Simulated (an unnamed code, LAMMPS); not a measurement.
# Ionic liquid triethylsulfonium TFSI- with water at 300 K (120 atoms): cost and accuracy of settings, part 4 of 4

Aim: see how far forces, energy, pressure and gap of ionic liquid triethylsulfonium TFSI- with water at 300 K (120 atoms) move when the settings change, and what each change costs. A setting counts as converged where the r.m.s. difference of forces stays under 1 % of the r.m.s. force.

unnamed code; Kohn-Sham DFT, PBE+D4, PAW (set soft_2), plane waves.

The cell: 24 C, 9 S, 51 H, 3 N, 15 O and 18 F. The network of contacts between molecules at the start is that of the classical potential that made the cell. The density was typed from a rule of thumb and may lie off the real one at this temperature. Only the Γ point is sampled in the main run, in a cell whose shortest periodic width is 11 Å.

So far. Step 11 (Functional r2SCAN+D4 (500 eV)): Forces differ from the reference by 248 meV/Å r.m.s., 25 % of their size; the pressure by -2.3 GPa and the gap by +0.52 eV. It took 59 s and 11 cycles; the reference's time can't be set against it, since the two runs asked for unlike analyses. Step 12 (Other settings): The program set the tetrahedra aside and kept another filling, so they aren't tested. Forces differ from the reference by 0.006 meV/Å r.m.s., 6.0e-4 % of their size.

## 14. The reference in detail (continued)

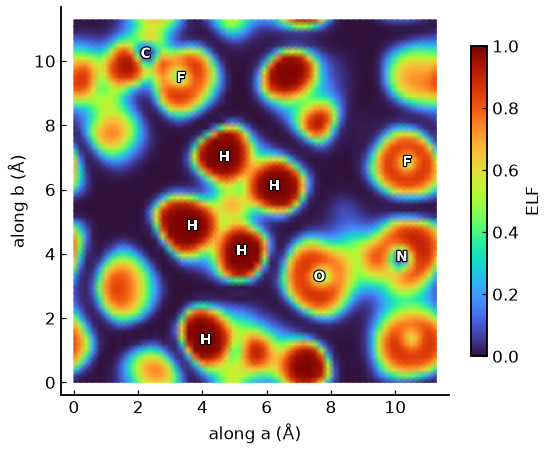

ELF in the ab plane at fractional z = 0.473, with atoms of H and N and O and F and C within 0.2 Å of it. It is the smooth field of the valence electrons, not physical close to the nuclei.

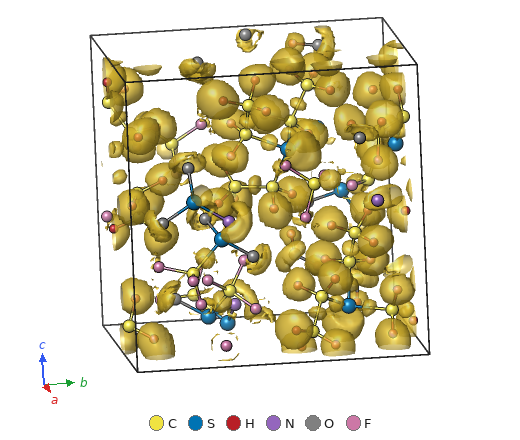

Surface of ELF = 0.85. Bonds to atoms that aren't drawn are left out.

Mean intrinsic-atomic-orbital charges: C -0.21, F -0.27, H +0.22, N -1.04, O -0.88, S +1.67 e.

## 15. Distances and neighbours

These statistics describe the geometry on which the runs were made.

Density 1.45 g/cm³, 11.96 Å³ an atom.

Pair distribution functions g(r), in bins of 0.2 Å:

```tsv
r (Å)	total	H-H	H-C	H-F	H-O	H-S	H-N
0.90	0.08	0.00	0.00	0.00	0.79	0.00	0.00
1.10	3.38	0.00	17.65	0.00	3.55	0.00	0.00
1.30	0.78	0.00	0.00	0.00	0.00	0.00	0.00
1.50	0.92	0.00	0.00	0.00	0.00	0.00	0.00
1.70	0.92	4.03	0.00	0.00	0.78	0.00	0.00
1.90	0.63	1.57	0.12	0.00	0.42	0.00	0.00
2.10	0.94	0.49	3.38	0.13	0.18	0.00	0.00
2.30	0.77	2.02	1.02	0.11	0.14	1.36	0.00
2.50	1.16	1.97	0.07	1.10	0.47	2.43	0.00
2.70	1.02	0.99	0.76	0.53	0.61	0.67	0.00
2.90	1.16	1.33	1.17	0.87	0.80	1.78	0.00
3.10	0.98	1.32	1.37	0.77	1.07	0.65	0.00
3.30	0.67	0.73	0.93	0.40	0.54	0.35	0.34
3.50	0.84	0.98	0.79	0.71	1.39	0.80	0.90
3.70	0.96	1.21	1.09	0.59	0.82	1.43	0.56
3.90	0.97	0.89	0.95	1.06	0.83	1.07	0.74
4.10	1.05	1.17	1.26	0.89	1.29	1.04	1.31
4.30	0.84	1.02	0.89	0.80	0.77	0.54	0.40
4.50	1.07	1.15	1.43	0.77	0.96	1.23	1.65
4.70	1.12	1.21	1.04	1.39	0.78	1.24	1.16
4.90	1.10	1.27	1.29	1.09	1.17	0.83	0.92
5.10	1.07	0.88	1.19	1.08	1.18	1.15	1.58
5.30	0.98	0.92	0.91	0.95	0.90	1.50	0.95
5.50	0.95	0.80	1.04	0.94	0.96	1.16	0.50
```

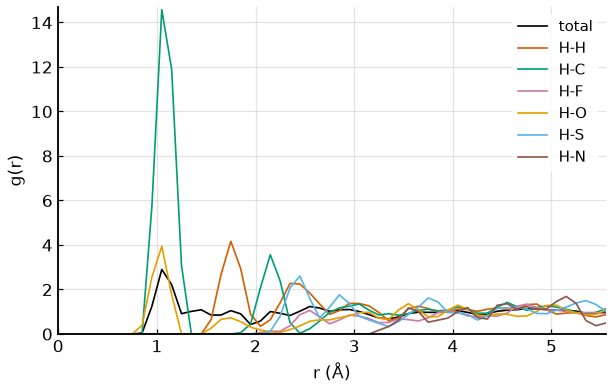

Pair distribution functions, lightly smoothed.

Bonds by pair of elements; cutoffs follow the first minimum of g(r), held within bounds set by covalent radii, and pairs that aren't listed don't count as bonded:

```tsv
pair A-B	cutoff (Å)	bonds	mean length (Å)	spread (Å)	shortest (Å)	B about A	A about B
H-C	1.34	45	1.09	0.034	1.03	0.882	1.88
H-O	1.21	6	1	0	1	0.118	0.4
C-C	1.85	9	1.52	0.022	1.49	0.75	0.75
C-F	1.62	18	1.36	0.022	1.31	0.75	1
C-S	2.21	15	1.82	0.047	1.70	0.625	1.67
O-S	1.88	12	1.46	0.013	1.43	0.8	1.33
S-N	2.02	6	1.58	0.033	1.53	0.667	2
```

How many atoms have how many bonded neighbours:

```tsv
element	mean	1	2	3	4
C	4	0	0	0	24
F	1	18	0	0	0
H	1	51	0	0	0
N	2	0	3	0	0
O	1.2	12	3	0	0
S	3.67	0	0	3	6
```

First main peaks of g(r), for some of the pairs, lie near 1.8 Å (H-H), 1.1 Å (H-C), 1.0 Å (H-O) and 2.4 Å (H-S). By these cutoffs all C atoms have 4, all F atoms have 1, all H atoms have 1 and all N atoms have 2 bonded neighbours.

The surroundings of C93, which bears the longest force, nearest first, numbered as they follow in the input and with coordinates relative to it.

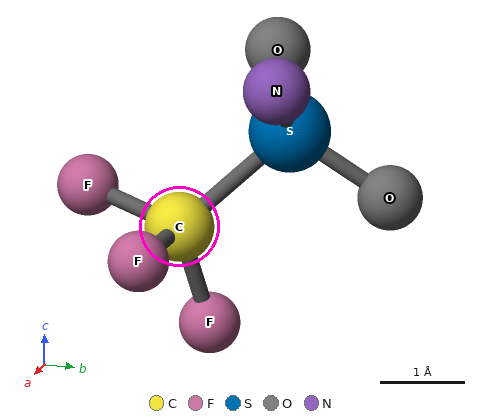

The atoms of the table, within 2.6 Å (arrows a, b, c point along x, y, z); some may hide others; the central atom is ringed.

```tsv
atom	x	y	z	distance (Å)	bonds	intrinsic-atomic-orbital charge (e)	Fx	Fy	Fz (eV/Å)
C93	0.00	0.00	0.00	0.00	4	0.53	1.84	-3.21	-3.35
F94	1.37	-0.16	-0.06	1.38	1	-0.25	-1.81	0.21	-0.17
F95	-0.49	-1.26	0.26	1.38	1	-0.28	-0.32	0.76	0.00
F96	-0.43	0.30	-1.29	1.39	1	-0.26	0.25	-0.06	1.54
S90	-0.46	1.21	1.18	1.76	4	2.14	-0.23	3.04	0.95
O92	-0.69	2.42	0.41	2.54	1	-0.91	0.70	0.36	-0.03
O91	-1.68	0.74	1.81	2.58	1	-0.91	-0.11	-0.76	0.74
N82	0.89	1.36	2.08	2.64	2	-1.03	-1.82	-0.09	-1.01
```

The column of bonds counts only the pairs H-C within 1.34 Å, H-O within 1.21 Å, C-C within 1.85 Å, C-F within 1.62 Å, C-S within 2.21 Å, O-S within 1.88 Å, S-N within 2.02 Å; other neighbours, such as metal atoms beside each other in a compound, aren't counted, and periodic images can show an atom twice.

## 16. What came out

```yaml
free_energy_per_atom: -326.2544 eV/atom
pressure: 1.723 GPa
r_m_s_force_component: 0.9968 eV/Å
spacing_of_highest_filled_and_lowest_empty_level: 2.595 eV
wall_time_of_the_10_dft_runs: 8.4 min
```

**Reading.** Tightening the reference moves its forces by 0.39 % with a cutoff of 500 eV and 0.17 % with the k-mesh 2×2×2, within the tolerance. Of the other numerical variants, scf.eigensolver.kind = "davidson" and scf.occupations.method = "tetrahedron_uncorrected" (6.0e-4 %) stays within 1 % of the reference; cutoff 300 eV (8.9 %) lies over 1 %. Among the changes of functional, dispersion, potentials or spin set against this reference, functional r2SCAN+D4 (500 eV) moves the forces most, by 248 meV/Å r.m.s. (25 %).

The highest filled and lowest empty levels differ by 2.60 eV (at Γ alone); a semilocal functional tends to put such gaps too low. In a disordered cell it changes from sample to sample and from frame to frame. With the cutoffs above, all C atoms have 4, all F atoms have 1, all H atoms have 1 and all N atoms have 2 bonded neighbours.

**Limits.** The force components of 1.00 eV/Å r.m.s. come partly from thermal motion and partly from the difference between the classical potential and DFT, above all in bond lengths inside molecules. The pressure of 1.7 GPa is that of one thermal frame, in which the classical model's bond lengths enter as well as the volume, without the kinetic term and with the strain of bonds inside molecules.

Wall times in the study that this comes from, which may hold more runs than are used here (H17C8S3NO5F6, 120 atoms), on shared hosts:

| program | run | level | k-mesh | cutoff | hardware | runs | wall time |
| --- | --- | --- | --- | --- | --- | --- | --- |
| unnamed code | SCF and DOS | PBE+D4 | 1×1×1 | 420 eV | 4 threads of Arm Neoverse V2 | 2 | 23 to 41 s each |
| unnamed code | SCF and DOS (altered settings) | PBE+D4 | 1×1×1 | 300 eV | 4 threads of Arm Neoverse V2 | 1 | 15 s |
| unnamed code | SCF and DOS | PBE | 1×1×1 | 420 eV | 4 threads of Arm Neoverse V2 | 1 | 20 s |
| unnamed code | SCF and DOS | PBE+D4 | 2×2×2 | 420 eV | 4 threads of Arm Neoverse V2 | 1 | 3 min |
| unnamed code | SCF and DOS | BLYP+D4 | 1×1×1 | 420 eV | 4 threads of Arm Neoverse V2 | 1 | 35 s |
| unnamed code | SCF and DOS | RPBE+D4 | 1×1×1 | 420 eV | 4 threads of Arm Neoverse V2 | 1 | 21 s |
| unnamed code | SCF and DOS | PBE+D4 | 1×1×1 | 1050 eV | 4 threads of Arm Neoverse V2 | 1 | 86 s |
| unnamed code | SCF and DOS | PBE+D4 | 1×1×1 | 500 eV | 4 threads of Arm Neoverse V2 | 1 | 26 s |
| unnamed code | SCF and DOS | r2SCAN+D4 | 1×1×1 | 500 eV | 4 threads of Arm Neoverse V2 | 1 | 59 s |

[Logs are printed without paths, hosts, clocks, repeated set-up lines and the standing remarks that a program may print on its own settings, such as how far it seeks lower states.]

[Hosts, paths, dates, database ids (printed as entryN), source tags and the programs' standing remarks are cut or masked in the printed files.]
